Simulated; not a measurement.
**CH4AlF: molecular dynamics**

Purpose: to follow the molecule's vibrations and see whether its bonds hold. The start is relaxed first. Runs: 100 steps of 0.5 fs under a Nosé-Hoover thermostat at 400 K; 100 steps of 1 fs under a Langevin thermostat, set from 500 K to 1500 K by a schedule; 100 steps of 1 fs at constant energy, with velocities drawn for 300 K.

Method: RKS r2SCAN-D4/def2-SVP.

## 1. The starting structure

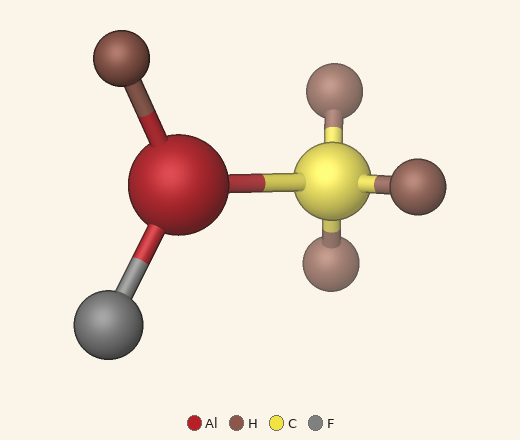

Start, viewed from a chosen angle; aluminium red, hydrogen brown, carbon yellow, fluorine grey.

Structure file:

```xyz
7

Al    0.0000    0.0000    0.0000
H     0.0000    0.0000    1.5600
C     1.7060    0.0000   -0.9850
H     2.0356   -1.0462   -1.1552
H     1.5695    0.5080   -1.9624
H     2.4756    0.5381   -0.3932
F    -1.4635    0.0000   -0.8450
```

## 2. Relaxing the start

File input.yaml:

```yaml
crystal:
  periodic: [false, false, false]
  atoms:
    - { symbol: Al, position_ang: [0.0, 0.0, 0.0] }
    - { symbol: H, position_ang: [0.0, 0.0, 1.56] }
    - { symbol: C, position_ang: [1.706, 0.0, -0.985] }
    - { symbol: H, position_ang: [2.0356, -1.0462, -1.1552] }
    - { symbol: H, position_ang: [1.5695, 0.508, -1.9624] }
    - { symbol: H, position_ang: [2.4756, 0.5381, -0.3932] }
    - { symbol: F, position_ang: [-1.4635, 0.0, -0.845] }
basis:
  gaussian: { orbitals: def2-SVP }
hamiltonian:
  xc: r2scan
  dispersion: d4
relax:
  f_tol: 0.02
  max_steps: 40
output:
  orbitals: {}
```

The run is started by

```sh
$ dft run input.yaml --threads 1 --pin off --max-ram 2048MiB --backend cpu --events-out ev --progress --plain --runs-dir out
```

Standard output (excerpt; [...] marks lines left out):

```text
Warning: RAYON_NUM_THREADS=1 ignored (pool sized by the plan → 1); use --threads N
[...]
Functional definition: r2SCAN
[...]
731 factors; their error is unknown
[...]
mean field -10410.28774634 eV, -382.5710183315 hartree, gradient 4.3e-5 eV, S^2 0.000000; 0 other end points of the search recorded, 0 dependent functions left out
[...]
reference -10410.28775724 eV, -382.5710187322 hartree; 16, 16 occupied and 50, 50 virtual orbitals, 731 factors
relax step   1: F+E_penalty+E_count = -10410.30743211 eV  Δ(F+E_penalty+E_count) = +0.000e0 eV  max|allowed force component| = 6.846e-1 eV/Å  Δτ_max = 0.0000 Å  (24 SCF iters, accepted)
[...]
relax step   4: F+E_penalty+E_count = -10410.35701510 eV  Δ(F+E_penalty+E_count) = -2.677e-4 eV  max|allowed force component| = 2.866e-2 eV/Å  Δτ_max = 0.0075 Å  (28 SCF iters, accepted)
[...]
relax step   5: F+E_penalty+E_count = -10410.35713349 eV  Δ(F+E_penalty+E_count) = -1.184e-4 eV  max|allowed force component| = 1.475e-2 eV/Å  Δτ_max = 0.0059 Å  (29 SCF iters, accepted)
731 factors; their error is unknown
mean field -10410.33744203 eV, -382.5728446144 hartree, gradient 1.8e-5 eV, S^2 0.000000; 1 other end points of the search recorded, 0 dependent functions left out
[...]
reference -10410.33745299 eV, -382.5728450171 hartree; 16, 16 occupied and 50, 50 virtual orbitals, 731 factors
Total energy: -10410.35714445 eV, -382.5735686648 hartree
Atom 0 at     0.030122     0.006644     0.018517 Å, force     0.012824    -0.000571     0.010645 eV/Å
Atom 1 at    -0.100016    -0.020858     1.595467 Å, force    -0.001653    -0.001117     0.001669 eV/Å
Atom 2 at     1.688909     0.015253    -0.986647 Å, force     0.009139     0.002291    -0.001586 eV/Å
Atom 3 at     2.036678    -1.019358    -1.160817 Å, force    -0.000803     0.000457     0.001782 eV/Å
Atom 4 at     1.580420     0.483237    -1.978624 Å, force    -0.003180    -0.000741    -0.001970 eV/Å
Atom 5 at     2.502294     0.530682    -0.448997 Å, force    -0.001575    -0.001412    -0.001098 eV/Å
Atom 6 at    -1.415206     0.004301    -0.819698 Å, force    -0.014752     0.001094    -0.009442 eV/Å
Dipole moment:     0.368918    -0.000683     0.026368 e Å
```

Run time: 26 s. Hardware: 1 thread of Intel Xeon Platinum 8259CL at 2.50GHz (Skylake/Cascade Lake), shared host; peak memory 0.16 GiB.

Relaxation path:

| step | energy from step 1 (eV) | largest force component (eV/Å) |
| --- | --- | --- |
| 1 | 0.0000 | 0.6846 |
| 2 | -0.0440 | 0.3113 |
| 3 | -0.0493 | 0.0777 |
| 4 | -0.0496 | 0.0287 |
| 5 | -0.0497 | 0.0148 |

Step 1 is the start.

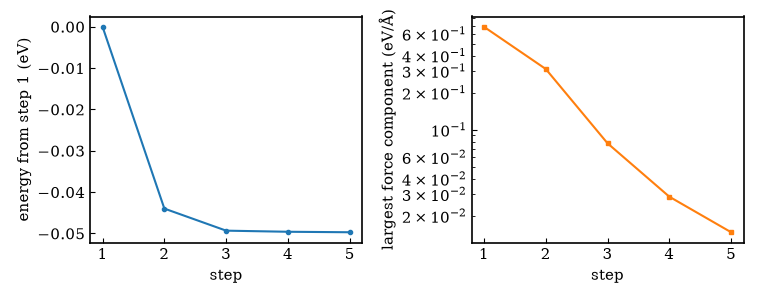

How energy and force went from step to step.

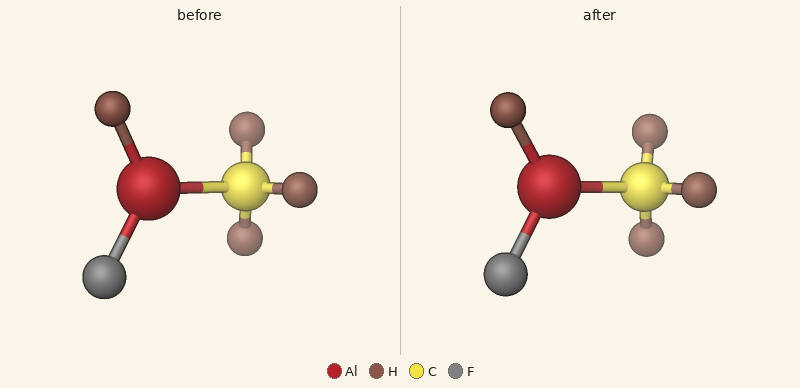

The structure before (left) and after (right), drawn at the same scale.

After: Bond lengths: Al1–H2 1.583 Å, Al1–C3 1.940 Å, C3–H4 1.105 Å, C3–H5 1.102 Å, C3–H6 1.103 Å, Al1–F7 1.671 Å. Angles: H2–Al1–C3 125.9°, H2–Al1–F7 115.4°, C3–Al1–F7 118.7°, Al1–C3–H4 110.3°, Al1–C3–H5 112.6°, Al1–C3–H6 112.3°, H4–C3–H5 106.7°, H4–C3–H6 106.4°, H5–C3–H6 108.2°.

## 3. Run 1

100 steps of 0.5 fs under a Nosé-Hoover thermostat at 400 K, from the relaxed start.

File input.yaml:

```yaml
crystal:
  periodic: [false, false, false]
  atoms:
    - { symbol: Al, position_ang: [0.030122, 0.006644, 0.018517] }
    - { symbol: H, position_ang: [-0.100016, -0.020858, 1.595467] }
    - { symbol: C, position_ang: [1.688909, 0.015253, -0.986647] }
    - { symbol: H, position_ang: [2.036678, -1.019358, -1.160817] }
    - { symbol: H, position_ang: [1.58042, 0.483237, -1.978624] }
    - { symbol: H, position_ang: [2.502294, 0.530682, -0.448997] }
    - { symbol: F, position_ang: [-1.415206, 0.004301, -0.819698] }
basis:
  gaussian: { orbitals: def2-SVP }
hamiltonian:
  xc: r2scan
  dispersion: d4
md:
  timestep: 0.5
  n_steps: 100
  ensemble: nvt_nose_hoover
  temperature: 400.0
  initial_velocities: maxwell_boltzmann
  seed: 522586
  nose_hoover: { tau: 50.0, chain_length: 5 }
```

The run is started by

```sh
$ dft run input.yaml --threads 1 --pin off --max-ram 2048MiB --backend cpu --events-out ev --progress --plain --runs-dir out
```

Standard output (excerpt; [...] marks lines left out):

```text
Warning: RAYON_NUM_THREADS=1 ignored (pool sized by the plan → 1); use --threads N
[...]
Functional definition: r2SCAN
[...]
731 factors; their error is unknown
[...]
mean field -10410.33744618 eV, -382.5728447668 hartree, gradient 4.3e-5 eV, S^2 0.000000; 0 other end points of the search recorded, 0 dependent functions left out
[...]
reference -10410.33745716 eV, -382.5728451703 hartree; 16, 16 occupied and 50, 50 virtual orbitals, 731 factors
md step     0: t =     0.00 fs  T =   400.0 K  F+E_penalty+E_count = -10410.35713764 eV  E_kin = 0.258520 eV  conserved = -10410.09861764 eV  (24 SCF iters)
[...]
md step    12: t =     6.00 fs  T =   153.0 K  F+E_penalty+E_count = -10410.19659982 eV  E_kin = 0.098893 eV  conserved = -10410.09806969 eV  (28 SCF iters)
[...]
md step    24: t =    12.00 fs  T =   134.7 K  F+E_penalty+E_count = -10410.18326809 eV  E_kin = 0.087042 eV  conserved = -10410.09814480 eV  (29 SCF iters)
[...]
md step    36: t =    18.00 fs  T =   186.7 K  F+E_penalty+E_count = -10410.21278663 eV  E_kin = 0.120689 eV  conserved = -10410.09788765 eV  (29 SCF iters)
[...]
md step    48: t =    24.00 fs  T =   338.4 K  F+E_penalty+E_count = -10410.30078023 eV  E_kin = 0.218730 eV  conserved = -10410.09811586 eV  (29 SCF iters)
md step    49: t =    24.50 fs  T =   336.1 K  F+E_penalty+E_count = -10410.29829044 eV  E_kin = 0.217201 eV  conserved = -10410.09820197 eV  (28 SCF iters)
```

## 4. More of the same log: dynamics from the start

The log, continued (excerpt; [...] marks lines left out):

```text
md step    50: t =    25.00 fs  T =   331.6 K  F+E_penalty+E_count = -10410.29444240 eV  E_kin = 0.214294 eV  conserved = -10410.09830857 eV  (29 SCF iters)
[...]
md step    62: t =    31.00 fs  T =   170.9 K  F+E_penalty+E_count = -10410.18126488 eV  E_kin = 0.110466 eV  conserved = -10410.09805808 eV  (29 SCF iters)
[...]
md step    74: t =    37.00 fs  T =   190.7 K  F+E_penalty+E_count = -10410.18353051 eV  E_kin = 0.123232 eV  conserved = -10410.09831248 eV  (29 SCF iters)
[...]
md step    86: t =    43.00 fs  T =   188.5 K  F+E_penalty+E_count = -10410.17293711 eV  E_kin = 0.121808 eV  conserved = -10410.09814790 eV  (29 SCF iters)
[...]
md step    98: t =    49.00 fs  T =   341.3 K  F+E_penalty+E_count = -10410.24886856 eV  E_kin = 0.220590 eV  conserved = -10410.09807702 eV  (28 SCF iters)
[...]
md step    99: t =    49.50 fs  T =   327.8 K  F+E_penalty+E_count = -10410.23782326 eV  E_kin = 0.211868 eV  conserved = -10410.09794692 eV  (28 SCF iters)
[...]
md step   100: t =    50.00 fs  T =   315.6 K  F+E_penalty+E_count = -10410.22769788 eV  E_kin = 0.203949 eV  conserved = -10410.09785113 eV  (26 SCF iters)
Total energy: -10410.22770887 eV, -382.5688119954 hartree
Atom 0 at     0.037241    -0.011057     0.039432 Å, force    -0.682039     0.035857    -0.770288 eV/Å
Atom 1 at    -0.183471    -0.020760     1.593103 Å, force     0.061252    -0.019598     0.175764 eV/Å
Atom 2 at     1.708248     0.000903    -0.990378 Å, force     0.536718     1.468900     0.344684 eV/Å
Atom 3 at     2.236090    -0.960546    -1.082732 Å, force    -0.019597     0.002942    -0.065437 eV/Å
Atom 4 at     1.464954     0.397923    -1.986447 Å, force    -0.178684    -0.428724    -0.391200 eV/Å
Atom 5 at     2.474059     0.791363    -0.670503 Å, force    -0.748313    -1.029343     0.193989 eV/Å
Atom 6 at    -1.436071     0.026082    -0.838892 Å, force     1.030664    -0.030034     0.512488 eV/Å
Dipole moment:     0.413569    -0.000242     0.040117 e Å
```

Wall time 3.7 min (1 thread of Intel Xeon Platinum 8259CL at 2.50GHz (Skylake/Cascade Lake), shared host); peak memory 0.14 GiB.

## 5. The trajectory

The trajectory, every 4 steps (energies from step 0):

| time (fs) | T (K) | potential energy change (meV/atom) | conserved energy change (meV/atom) |
| --- | --- | --- | --- |
| 0.0 | 400 | 0.0 | 0.00 |
| 2.0 | 328 | 6.8 | 0.07 |
| 4.0 | 237 | 15.1 | 0.06 |
| 6.0 | 153 | 22.9 | 0.08 |
| 8.0 | 104 | 27.6 | 0.11 |
| 10.0 | 138 | 24.4 | 0.04 |
| 12.0 | 135 | 24.8 | 0.07 |
| 14.0 | 135 | 24.9 | 0.08 |
| 16.0 | 170 | 21.9 | 0.05 |
| 18.0 | 187 | 20.6 | 0.10 |
| 20.0 | 274 | 12.9 | 0.06 |
| 22.0 | 343 | 7.0 | 0.04 |
| 24.0 | 338 | 8.1 | 0.07 |
| 26.0 | 307 | 11.5 | 0.03 |
| 28.0 | 199 | 22.1 | 0.10 |
| 30.0 | 152 | 26.8 | 0.12 |
| 32.0 | 194 | 23.2 | 0.05 |
| 34.0 | 202 | 23.0 | 0.08 |
| 36.0 | 206 | 23.1 | 0.05 |
| 38.0 | 153 | 28.5 | 0.08 |
| 40.0 | 95 | 34.3 | 0.13 |
| 42.0 | 149 | 29.7 | 0.08 |
| 44.0 | 221 | 23.7 | 0.09 |
| 46.0 | 307 | 16.7 | 0.07 |
| 48.0 | 359 | 13.1 | 0.04 |
| 50.0 | 316 | 18.5 | 0.11 |

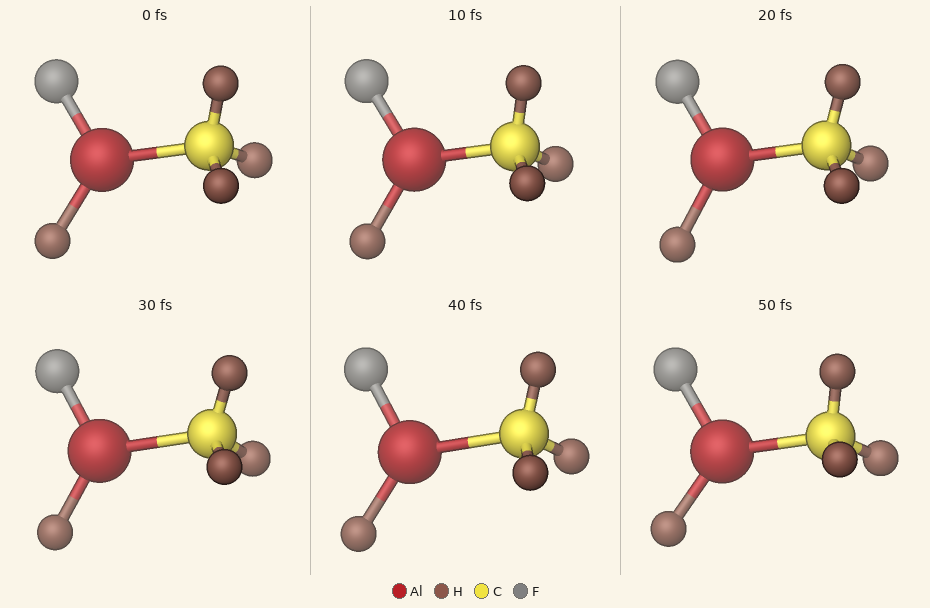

The system at six times, viewed from a chosen angle. Sticks join atoms within a bonding distance in each frame.

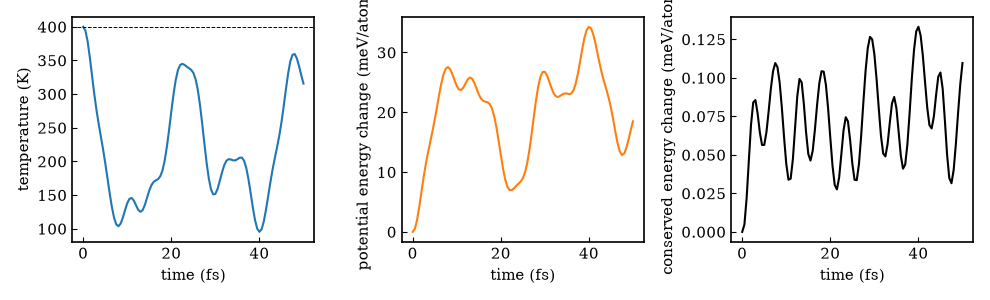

Traces against time; each panel has its own scale. The dashed line is the set temperature.

## 6. Frames from the trajectory

Positions (Å) and forces (eV/Å):

```xyz
7
time_fs=6.0 T=153 dE=0.1605
Al    0.058    0.007    0.003   -1.769    0.090    1.065
H    -0.067   -0.060    1.604   -0.014    0.000   -0.294
C     1.644    0.009   -0.958    1.238    0.950   -0.257
H     1.918   -1.056   -1.050    0.389    0.192   -0.386
H     1.506    0.532   -1.916   -0.026   -0.542   -0.410
H     2.460    0.607   -0.480   -0.239   -0.687    0.076
F    -1.416    0.005   -0.823    0.422   -0.003    0.206
7
time_fs=12.5 T=128 dE=0.1785
Al    0.064    0.008   -0.001   -2.188   -0.061    0.760
H    -0.041   -0.102    1.546   -0.094   -0.001    0.448
C     1.626    0.024   -0.943    0.454   -0.553   -1.760
H     1.918   -1.036   -1.054    0.170   -0.020   -0.066
H     1.432    0.408   -1.964    0.385    0.020    0.162
H     2.425    0.534   -0.448    0.944    0.591    0.305
F    -1.408    0.006   -0.823    0.329    0.023    0.151
7
time_fs=19.0 T=222 dE=0.1225
Al    0.039    0.008    0.008   -0.414   -0.190    1.058
H    -0.047   -0.142    1.600   -0.057    0.081   -0.225
C     1.643    0.032   -0.967    1.500   -0.442   -0.017
H     1.989   -1.018   -1.084   -0.118   -0.067    0.267
H     1.491    0.309   -2.017    0.276    0.646   -0.080
H     2.513    0.524   -0.433   -0.763   -0.071   -0.801
F    -1.395    0.007   -0.820   -0.423    0.042   -0.202
7
time_fs=25.0 T=332 dE=0.0627
Al    0.010    0.006    0.029    1.378   -0.004    0.214
H    -0.075   -0.154    1.608   -0.052    0.048   -0.104
C     1.688    0.023   -1.004   -0.554   -0.118   -0.291
H     2.029   -1.028   -1.042    0.049   -0.029   -0.094
H     1.636    0.392   -2.047   -0.311   -0.228    0.133
H     2.511    0.581   -0.574    0.452    0.302    0.585
F    -1.390    0.009   -0.821   -0.962    0.029   -0.443
7
time_fs=31.0 T=171 dE=0.1759
Al   -0.004    0.004    0.054    1.633    0.077   -1.099
H    -0.122   -0.152    1.596   -0.029   -0.001    0.365
C     1.729    0.015   -1.042   -0.294    0.736    1.115
H     2.082   -1.036   -1.024    0.132    0.220   -0.279
H     1.695    0.426   -2.064   -0.460   -0.483   -0.164
H     2.540    0.657   -0.601   -0.414   -0.580    0.237
F    -1.401    0.012   -0.829   -0.569    0.031   -0.176
7
time_fs=37.5 T=174 dE=0.1854
Al    0.002    0.002    0.067    0.705   -0.236   -1.043
H    -0.180   -0.141    1.665    0.121    0.112   -0.438
C     1.757    0.021   -1.056   -0.991   -0.189    1.343
H     2.186   -0.995   -1.091   -0.089   -0.141    0.113
H     1.606    0.312   -2.107    0.035    0.356    0.145
H     2.514    0.628   -0.511   -0.186    0.045   -0.512
F    -1.424    0.016   -0.842    0.406    0.052    0.392
7
time_fs=44.0 T=221 dE=0.1659
Al    0.020   -0.003    0.063   -0.098   -0.238   -1.601
H    -0.199   -0.091    1.617    0.089    0.055    0.139
C     1.749    0.018   -1.032   -1.531   -0.930    0.139
H     2.250   -0.968   -1.127   -0.271   -0.012    0.250
H     1.510    0.296   -2.081    0.200    0.344    0.379
H     2.476    0.653   -0.550    0.543    0.750    0.022
F    -1.440    0.021   -0.847    1.069    0.031    0.672
7
time_fs=50.0 T=316 dE=0.1294
Al    0.037   -0.011    0.039   -0.682    0.036   -0.770
H    -0.183   -0.021    1.593    0.061   -0.020    0.176
C     1.708    0.001   -0.990    0.537    1.469    0.345
H     2.236   -0.961   -1.083   -0.020    0.003   -0.065
H     1.465    0.398   -1.986   -0.179   -0.429   -0.391
H     2.474    0.791   -0.670   -0.748   -1.029    0.194
F    -1.436    0.026   -0.839    1.031   -0.030    0.512
```

On run 1: Against a set 400 K the second half averages 219 K with a spread of 76 K; 23 meV/atom has gone into potential energy, and a thermostat that acts over some 50 fs has not made it up in 50 fs. The conserved energy strays from its start by at most 0.13 meV/atom, 0.7 % of the mean kinetic energy, which is good for a step of 0.5 fs. The bonding pattern survives the run.

## 7. Run 2

100 steps of 1 fs under a Langevin thermostat, set from 500 K to 1500 K by a schedule, starting from the last frame of an earlier run, with new velocities.

File input.yaml:

```yaml
crystal:
  periodic: [false, false, false]
  atoms:
    - { symbol: Al, position_ang: [0.037241, -0.011057, 0.039432] }
    - { symbol: H, position_ang: [-0.183471, -0.02076, 1.593103] }
    - { symbol: C, position_ang: [1.708248, 0.000903, -0.990378] }
    - { symbol: H, position_ang: [2.23609, -0.960546, -1.082732] }
    - { symbol: H, position_ang: [1.464954, 0.397923, -1.986447] }
    - { symbol: H, position_ang: [2.474059, 0.791363, -0.670503] }
    - { symbol: F, position_ang: [-1.436071, 0.026082, -0.838892] }
basis:
  gaussian: { orbitals: def2-SVP }
hamiltonian:
  xc: r2scan
  dispersion: d4
md:
  timestep: 1.0
  n_steps: 100
  ensemble: nvt_langevin
  temperature: 500.0
  initial_velocities: maxwell_boltzmann
  seed: 773918
  friction: 0.005
  temperature_schedule:
    - { n_steps: 25, end_temperature: 500.0 }
    - { n_steps: 75, end_temperature: 1500.0 }
```

The run is started by

```sh
$ dft run input.yaml --threads 1 --pin off --max-ram 2048MiB --backend cpu --events-out ev --progress --plain --runs-dir out
```

Standard output (excerpt; [...] marks lines left out):

```text
Warning: RAYON_NUM_THREADS=1 ignored (pool sized by the plan → 1); use --threads N
[...]
Functional definition: r2SCAN
[...]
731 factors; their error is unknown
[...]
mean field -10410.20813203 eV, -382.5680925596 hartree, gradient 3.1e-5 eV, S^2 0.000000; 0 other end points of the search recorded, 0 dependent functions left out
[...]
reference -10410.20814304 eV, -382.5680929641 hartree; 16, 16 occupied and 50, 50 virtual orbitals, 731 factors
md step     0: t =     0.00 fs  T =   428.6 K (target 500.0 K)  F+E_penalty+E_count = -10410.22770043 eV  E_kin = 0.387780 eV  (24 SCF iters)
[...]
md step    12: t =    12.00 fs  T =   326.4 K (target 500.0 K)  F+E_penalty+E_count = -10410.16143508 eV  E_kin = 0.295342 eV  (28 SCF iters, 3 dispersion substeps)
[...]
md step    24: t =    24.00 fs  T =   335.3 K (target 500.0 K)  F+E_penalty+E_count = -10410.06905412 eV  E_kin = 0.303392 eV  (28 SCF iters, 3 dispersion substeps)
[...]
md step    36: t =    36.00 fs  T =   493.7 K (target 640.0 K)  F+E_penalty+E_count = -10410.09232867 eV  E_kin = 0.446710 eV  (26 SCF iters, 3 dispersion substeps)
[...]
md step    48: t =    48.00 fs  T =   299.3 K (target 800.0 K)  F+E_penalty+E_count = -10410.01341296 eV  E_kin = 0.270828 eV  (28 SCF iters, 3 dispersion substeps)
md step    49: t =    49.00 fs  T =   272.3 K (target 813.3 K)  F+E_penalty+E_count = -10409.97848950 eV  E_kin = 0.246408 eV  (28 SCF iters, 3 dispersion substeps)
```

## 8. The log goes on: dynamics from the last frame of an earlier run

The log, continued (excerpt; [...] marks lines left out):

```text
md step    50: t =    50.00 fs  T =   248.7 K (target 826.7 K)  F+E_penalty+E_count = -10409.97485822 eV  E_kin = 0.225008 eV  (28 SCF iters, 3 dispersion substeps)
[...]
md step    62: t =    62.00 fs  T =   360.5 K (target 986.7 K)  F+E_penalty+E_count = -10410.05286932 eV  E_kin = 0.326225 eV  (28 SCF iters, 3 dispersion substeps)
[...]
md step    74: t =    74.00 fs  T =   350.3 K (target 1146.7 K)  F+E_penalty+E_count = -10409.85104414 eV  E_kin = 0.317001 eV  (26 SCF iters, 3 dispersion substeps)
[...]
md step    86: t =    86.00 fs  T =   614.1 K (target 1306.7 K)  F+E_penalty+E_count = -10409.88531174 eV  E_kin = 0.555660 eV  (28 SCF iters, 3 dispersion substeps)
[...]
md step    98: t =    98.00 fs  T =   650.5 K (target 1466.7 K)  F+E_penalty+E_count = -10410.03226680 eV  E_kin = 0.588549 eV  (28 SCF iters, 3 dispersion substeps)
[...]
md step   100: t =   100.00 fs  T =   688.6 K (target 1493.3 K)  F+E_penalty+E_count = -10410.00235261 eV  E_kin = 0.623065 eV  (26 SCF iters, 3 dispersion substeps)
Total energy: -10410.00236374 eV, -382.5605307144 hartree
Atom 0 at    -0.247453    -0.397508    -0.146141 Å, force    -0.184421     0.501188     0.267740 eV/Å
Atom 1 at    -1.096638    -0.851821     1.224888 Å, force     0.854310    -0.041175    -0.730434 eV/Å
Atom 2 at     1.674664    -0.389560    -0.856854 Å, force    -2.218431    -2.051776     0.685192 eV/Å
Atom 3 at     2.338666    -0.646905    -0.013660 Å, force     0.282416     0.217734    -0.469398 eV/Å
Atom 4 at     1.670096    -1.178114    -1.668533 Å, force     0.378888     0.689866     0.648863 eV/Å
Atom 5 at     1.752276     0.592160    -1.276606 Å, force     0.561786     0.923839    -0.364460 eV/Å
Atom 6 at    -1.333229     0.526690    -1.049416 Å, force     0.325452    -0.239676    -0.037502 eV/Å
Dipole moment:     0.379983    -0.245947     0.059766 e Å
```

It took 3.7 min on 1 thread of Intel Xeon Platinum 8259CL at 2.50GHz (Skylake/Cascade Lake), shared host; peak memory 0.14 GiB.

(Continued in part 2 of 2.)
